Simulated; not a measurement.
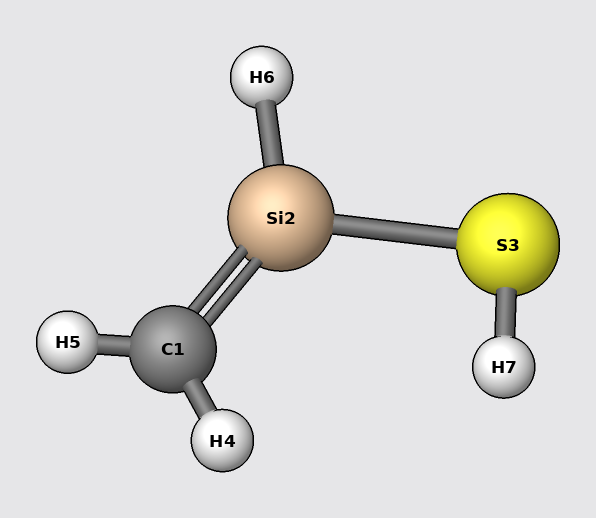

The questions are on Mulliken charges. Geometry: atoms displaced at random (about 0.03 Å) from a stationary point of GFN2-xTB. Properties computed with RKS PBE0-D4/def2-TZVPP.

Give the Mulliken charges atom by atom.

```csv
atom,value (e)
C1,−0.42
Si2,0.36
S3,−0.25
H4,0.09
H5,0.12
H6,−0.02
H7,0.13
```

Mulliken values depend strongly on the basis set and can even reverse the polarity of a bond.

Cost: the PBE0-D4/def2-TZVPP run behind this (7 atoms in its input) needed 1.2 s on 4 threads (processor not recorded). The program was a development build.
